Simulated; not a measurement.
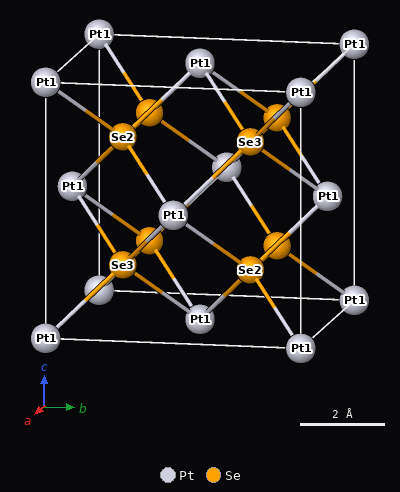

Fig. 1: The structure (ball-and-stick view of the cell 4 times as large as that of the calculation, set on its symmetry axes, seen slightly off an axis; atoms are numbered from 1 in the order of the input). Near neighbours in the crystal (not all of them lie inside the picture): Pt has 8 Se at 2.71 Å; Se has 4 Pt at 2.71 Å.

## Single-point calculation of PtSe2

System: PtSe2 (Fm-3m, 3 atoms in the cell).
Method: density functional or hybrid calculation with the settings of its input, plane waves.

The structure was built on a prototype by a generator. The geometry comes from this level: r2SCAN.

**Input file**
```yaml
crystal:
  lattice:
    - [0.0, 3.1308957811, 3.1308957811]
    - [3.1308957811, 0.0, 3.1308957811]
    - [3.1308957811, 3.1308957811, 0.0]
  atoms:
    - { symbol: Pt, position: [0.0, 0.0, 0.0] }
    - { symbol: Se, position: [0.25, 0.25, 0.25] }
    - { symbol: Se, position: [0.75, 0.75, 0.75] }
kpoints:
  mp_grid: { grid: [4, 4, 4] }
hamiltonian:
  xc: { exchange: pbe, correlation: pbe, exx: { coeff: -0.2, omega: 0.3 } }
scf:
  occupations: { method: fermi_dirac, width: 0.02 }
  n_extra_bands: 4
output:
  forces: true
  stress: true
  eigenvalues: true
```

Run on 4 CPU threads, shared host.

Launched with:
```bash
dft run input.yaml --threads 4 --pin off --max-ram 3686MiB --backend cpu --events-out ev --progress --plain --runs-dir out
```

**Output**
```
Error: invalid value for `hamiltonian.xc.exx.coeff`: must be finite and in (0, 1]; got -0.2
```

**Outcome**

```tsv
quantity	value
outcome	refused by the program
space group (tolerance 0.01 Å)	Fm-3m (225)
```

**What went wrong**

Some settings of this run were drawn to be unusual or wrong. The program refused the input: “invalid value for `hamiltonian.xc.exx.coeff`: must be finite and in (0, 1]; got -0.2”

Cost: the run behind this (3 atoms in its input) lasted 0.03 s of wall time on 4 threads (processor not recorded). The program was a development build.
